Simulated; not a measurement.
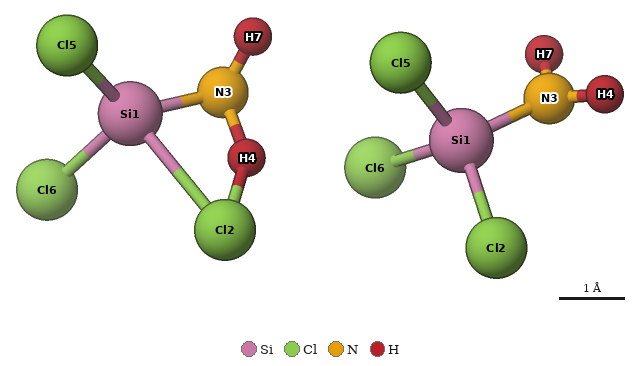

Two geometries of SiNH2Cl3 (started from a transition state, displaced along its imaginary mode), drawn at one scale. One is the start of a relaxation, the other its converged end. A ball-and-stick model, seen face on.

Level of theory: RKS PBE0-D4/def2-TZVP. Set-up: force threshold 0.005 eV/Å; at most 200 steps.

> Which one is relaxed?

The right one is the relaxed one. Over 16 accepted moves (20 points after the start) the energy falls by 271.6 kJ/mol. Largest force component: 1.7 eV/Å at the start, 0.0028 eV/Å at the end. The line search rejected the trial steps at points 9, 11, 14, 17 of the run, counted from 0. The largest move after the best rigid fit is that of H4, 1.16 Å. By element the largest moves are H 1.16 Å, Cl 0.85 Å, Si 0.52 Å, N 0.25 Å. Some distances before and after: Cl2–H4 1.568 → 3.178 Å, Si1–Cl2 2.547 → 2.031 Å, Si1–H4 1.942 → 2.362 Å, N3–H4 1.262 → 1.007 Å. Bonds break, among them: Cl2–H4 (1.57 → 3.18 Å). Bond angles that change, for instance: Si1–N3–H4 83.3° → 120.8°, Cl2–Si1–N3 78.1° → 108.2°, Cl2–Si1–Cl6 98.2° → 111.2°. The run took 81 s on 4 threads of Arm Neoverse V2, with other jobs on the host.
